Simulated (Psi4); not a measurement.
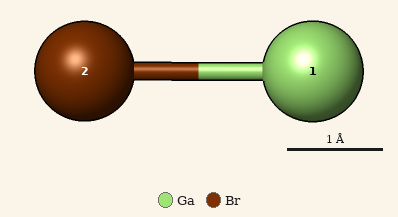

Fig. 1: The structure (ball-and-stick view, seen on its broad side; atoms are numbered from 1 in the order of the input). Sticks mark near contacts. Bond lengths as drawn: Br–Ga 2.40 Å.

GaBr: optimise calculation

- system: GaBr, SMILES [Ga][Br]
- method: BP86/STO-3G, RKS (Psi4 1.11)

The run did not end well. The geometry comes from this level: GFN2-xTB.

Log
```
gradient() will perform analytic gradient computation.

   => Loading Basis Set <=

    Name: STO-3G
    Role: ORBITAL
    Keyword: BASIS

         ---------------------------------------------------------
                                   SCF
                              RKS Reference
                        1 Threads,   1525 MiB Core
         ---------------------------------------------------------

  ==> Geometry <==

    Molecular point group: c1
    Full point group: C_inf_v

    Geometry (in Angstrom), charge = 0, multiplicity = 1:

       Center              X                  Y                   Z               Mass
    ------------   -----------------  -----------------  -----------------  -----------------
         GA           0.000000000000     0.000000000000    -1.282148852719    68.925573500000
         BR           0.000000000000     0.000000000000     1.119801147281    78.918337600000

  Running in c1 symmetry.

  Rotational constants: A = ************  B =      0.07942  C =      0.07942 [cm^-1]
  Rotational constants: A = ************  B =   2380.86297  C =   2380.86297 [MHz]
  Nuclear repulsion =  239.037978965819462

  Charge       = 0
  Multiplicity = 1
  Electrons    = 66
  Nalpha       = 33
  Nbeta        = 33

  ==> Algorithm <==

  SCF Algorithm Type is PK.
  DIIS enabled.
  MOM disabled.
  Fractional occupation disabled.
  Guess Type is SAD.
  Energy threshold   = 1.00e-08
  Density threshold  = 1.00e-08
  Integral threshold = 1.00e-12

  ==> Primary Basis <==

  Basis Set: STO-3G
    Blend: STO-3G
    Number of shells: 16
    Number of basis functions: 36
    Number of Cartesian functions: 38
    Spherical Harmonics?: true
    Max angular momentum: 2

  ==> DFT Potential <==

   => LibXC <=

    Version 7.1.2

   => Composite Functional: BP86 <=

    BP86 GGA Exchange-Correlation Functional

    Deriv               =              1
    GGA                 =           TRUE
    Meta                =          FALSE

    Exchange Hybrid     =          FALSE
    MP2 Hybrid          =          FALSE

   => Exchange Functionals <=

    1.0000     XC_GGA_X_B88

   => Correlation Functionals <=

    1.0000     XC_GGA_C_P86

   => LibXC Density Thresholds  <==

    XC_GGA_C_P86:  1.00E-15
    XC_GGA_X_B88:  1.00E-15

   => Molecular Quadrature <=

    Radial Scheme          =       TREUTLER
    Pruning Scheme         =           NONE
    Nuclear Scheme         =       TREUTLER

    Blocking Scheme        =         OCTREE
    BS radius alpha        =              1
    Pruning alpha          =              1
    Radial Points          =             99
    Spherical Points       =            590
    Total Points           =         100144
    Total Blocks           =            814
    Max Points             =            255
    Max Functions          =             31
    Weights Tolerance      =       1.00E-15

  ==> Integral Setup <==

  Using in-core PK algorithm.
   Calculation information:
      Number of atoms:                   2
      Number of AO shells:              16
      Number of primitives:             48
      Number of atomic orbitals:        38
      Number of basis functions:        36

      Integral cutoff                 1.00e-12
      Number of threads:                 1

  Performing in-core PK
  Using 444222 doubles for integral storage.
  We computed 6025 shell quartets total.
  Whereas there are 9316 unique shell quartets.

  ==> DiskJK: Disk-Based J/K Matrices <==

    J tasked:                  Yes
    K tasked:                   No
    wK tasked:                  No
    Memory [MiB]:             1081
    Schwarz Cutoff:          1E-12

  Cached 100.0% of DFT collocation blocks in 0.061 [GiB].

  Minimum eigenvalue in the overlap matrix is 4.0314728001E-01.
  Reciprocal condition number of the overlap matrix is 2.4045214127E-01.
    Using symmetric orthogonalization.

  ==> Pre-Iterations <==

  SCF Guess: Superposition of Atomic Densities via on-the-fly atomic UHF (no occupation information).

   -------------------------
    Irrep   Nso     Nmo
   -------------------------
     A         36      36
   -------------------------
    Total      36      36
   -------------------------

  ==> Iterations <==

                        Total Energy        Delta E     RMS |[F,P]|

   @RKS iter SAD: -4446.04570969523229   -4.44605e+03   0.00000e+00
   @RKS iter   1: -4446.58096760538047   -5.35258e-01   4.04237e-02 ADIIS/DIIS
   @RKS iter   2: -4436.84048340405116    9.74048e+00   5.77369e-03 ADIIS/DIIS
   @RKS iter   3: -4442.45371723203880   -5.61323e+00   2.53871e-02 ADIIS/DIIS
   @RKS iter   4: -4443.24537193505694   -7.91655e-01   3.51980e-02 ADIIS/DIIS
   @RKS iter   5: -4445.03609136704745   -1.79072e+00   4.47226e-02 ADIIS/DIIS
   @RKS iter   6: -4448.05079227383703   -3.01470e+00   1.98842e-02 ADIIS/DIIS
   @RKS iter   7: -4443.18879960996310    4.86199e+00   3.43845e-02 ADIIS/DIIS
   @RKS iter   8: -4443.82348101513708   -6.34681e-01   3.93122e-02 ADIIS/DIIS
   @RKS iter   9: -4444.48498187973746   -6.61501e-01   4.25826e-02 ADIIS/DIIS
[... 81 lines of further cycles ...]
   @RKS iter  91: -4448.38489735266558   -1.25749e-03   7.96776e-03 ADIIS/DIIS
   @RKS iter  92: -4448.39105492852559   -6.15758e-03   8.13845e-03 ADIIS/DIIS
   @RKS iter  93: -4448.37751431397101    1.35406e-02   8.22486e-03 ADIIS/DIIS
   @RKS iter  94: -4444.49170935929214    3.88580e+00   3.99339e-02 ADIIS/DIIS
   @RKS iter  95: -4448.42333204808165   -3.93162e+00   6.29769e-03 ADIIS/DIIS
   @RKS iter  96: -4448.39473955287212    2.85925e-02   7.46319e-03 ADIIS/DIIS
   @RKS iter  97: -4448.39722561472900   -2.48606e-03   7.29611e-03 ADIIS/DIIS
   @RKS iter  98: -4448.40702275457716   -9.79714e-03   7.66673e-03 ADIIS/DIIS
   @RKS iter  99: -4440.59639680835789    7.81063e+00   7.42309e-02 ADIIS/DIIS
   @RKS iter 100: -4443.66550309480317   -3.06911e+00   3.20576e-02 ADIIS/DIIS

PsiException: Could not converge SCF iterations in 100 iterations.

  Failed to converge.
```

Standard output
```
Some dependencies such as QCElemental have not yet finished migration to pydantic v2. If issues are encountered please downgrade pydantic or upgrade QCElemental as appropriate
Traceback (most recent call last):
  [frames left out]
psi4.driver.p4util.exceptions.SCFConvergenceError: Could not converge SCF iterations in 100 iterations.
```

This output came from the following input.

Input (run.py)
```python
import psi4

psi4.set_memory(1600000000)
psi4.set_num_threads(1)
psi4.core.set_output_file('run.log', False)

m = psi4.geometry("""
0 1
Ga     0.000000     0.000000     0.000000
Br     0.000000     0.000000     2.401950
symmetry c1
""")

psi4.set_options({
    'basis': 'STO-3G',
    'puream': True,
    'scf_type': 'pk',
    'dft_radial_points': 99,
    'dft_spherical_points': 590,
    'g_convergence': 'gau_tight',
    'geom_maxiter': 50,
})

energy_value, wavefunction = psi4.optimize("bp86", return_wfn=True)
print(f'total energy {energy_value:.8f} hartree = {energy_value * 27.211386:.5f} eV')
m.save_xyz_file('final.xyz', False)
```

Launched with:
```bash
python run.py
```

What the run reported

| quantity | value |
| --- | --- |
| outcome | not converged |
| hardware | 1 thread of Intel Xeon @ 2.50GHz (Skylake/Cascade Lake), 16 GiB of memory available, shared host |
| wall time | 14 s |
| peak memory | 0.29 GiB |

What went wrong

The run did not converge: “psi4.driver.p4util.exceptions.SCFConvergenceError: Could not converge SCF iterations in 100 iterations.” Its last values are not results.
